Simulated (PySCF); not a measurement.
# PH2 (SMILES [PH2]) at UBLYP/cc-pVTZ

What is the vertical doublet–quartet gap of PH2 at UBLYP/cc-pVTZ? Input form: a Python script.

The results are computed with PySCF 2.14.0.

4 further runs of the same task are left out: 4 set aside as unsound or not needed. Runs told in other sessions of the task aren't counted.

### 1 The system as given

The species is PH2 (3 atoms), meant as a doublet with charge 0. SMILES: `[PH2]`. Geometry: relaxed at GFN2-xTB.

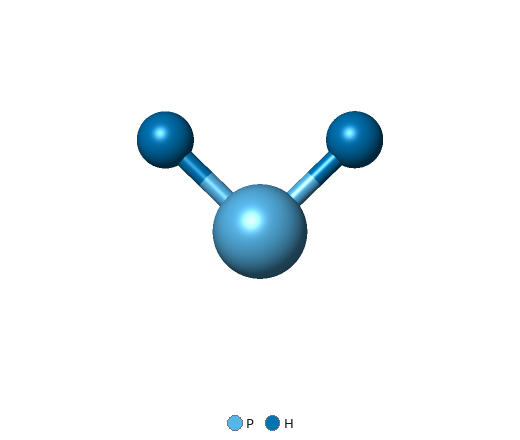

The structure, seen from a chosen angle (phosphorus blue, hydrogen blue).

### 2 A single-point energy at UBLYP/cc-pVTZ

input.py reads:

```python
from pyscf import gto, dft

molecule = gto.M(
    atom='''
P      0.972207    -0.572115     0.477496
H      0.210723     1.941429     0.325827
H     -1.182931    -1.369333    -0.803323
''',
    spin=1,
    basis='cc-pvtz',
    max_memory=1860,
    charge=0,
    verbose=3,
    unit='bohr',
)

mf = dft.UKS(molecule, xc='blyp')
mf.grids.level = 5
mf.conv_tol = 1e-10
mf.kernel()
if not mf.converged:
    mf = mf.newton().run(mf.mo_coeff, mf.mo_occ)

e_final = mf.e_tot
print('E(%s) = %.9f' % ('BLYP', e_final))
```

On the command line:

```sh
$ OMP_NUM_THREADS=1 python input.py
```

The program printed:

```text
WARN: HOMO -0.20457907435865 >= LUMO -0.204579074358652

converged SCF energy = -342.511773223828  <S^2> = 0.75383854  2S+1 = 2.0038349
E(BLYP) = -342.511773224
```

Wall time 5.4 s (1 thread of Arm Neoverse V1, shared host); peak memory 0.3 GiB.

### 3 The quartet at the same level

geometry.xyz reads:

```xyz
3
H2P
P      0.514470    -0.302750     0.252680
H      0.111510     1.027360     0.172420
H     -0.625980    -0.724620    -0.425100
```

calc.py reads:

```python
from pyscf import gto, dft

mol = gto.M(
    atom='geometry.xyz',
    basis='cc-pvtz',
    verbose=3,
    max_memory=1860,
    spin=3,
)

mf = dft.UKS(mol)
mf.xc = 'blyp'
mf.grids.level = 5
mf.conv_tol = 1e-10
mf.kernel()
if not mf.converged:
    mf = mf.newton().run(mf.mo_coeff, mf.mo_occ)

e_tot = mf.e_tot
print('E(%s) = %.9f' % ('BLYP', e_tot))
```

On the command line:

```sh
$ OMP_NUM_THREADS=1 python calc.py
```

The program printed:

```text
WARN: HOMO -0.0179217979997581 >= LUMO -0.297024247219786

WARN: HOMO -0.0509387313813461 >= LUMO -0.266680710635744

WARN: HOMO -0.0409682835136396 >= LUMO -0.245132314155378

WARN: HOMO -0.0441427915726686 >= LUMO -0.247889625683943

WARN: HOMO -0.0437292957865036 >= LUMO -0.246651838948061

WARN: HOMO -0.0436399075002258 >= LUMO -0.246498396635815

WARN: HOMO -0.0436895660928238 >= LUMO -0.246559526245629

WARN: HOMO -0.0436859651204484 >= LUMO -0.24655163758369

WARN: HOMO -0.0436857319043549 >= LUMO -0.246551443742415

WARN: HOMO -0.0436857896128844 >= LUMO -0.246551572546027

converged SCF energy = -342.27829314793  <S^2> = 3.7523161  2S+1 = 4.0011579
E(BLYP) = -342.278293148
```

It took 5.7 s on 1 thread of Arm Neoverse V1, shared host; peak memory 0.3 GiB.

### 4 Summary of results

At UBLYP/cc-pVTZ:

| quantity | value |
| --- | --- |
| doublet: total energy | -342.51177 Eh |
| doublet: dipole moment | 0.59 D |
| doublet: HOMO energy (highest over α and β) | -5.72 eV |
| doublet: LUMO energy (lowest over α and β) | -4.14 eV |
| doublet: ⟨S²⟩ | 0.754 |
| quartet: total energy | -342.27829 Eh |
| quartet: dipole moment | 0.02 D |
| quartet: HOMO energy (highest over α and β) | -1.19 eV |
| quartet: ⟨S²⟩ | 3.752 |
| vertical energy of the quartet above the doublet | 6.353 eV |

**Reading.** At this shape the quartet lies 6.35 eV (613 kJ/mol) above the doublet.
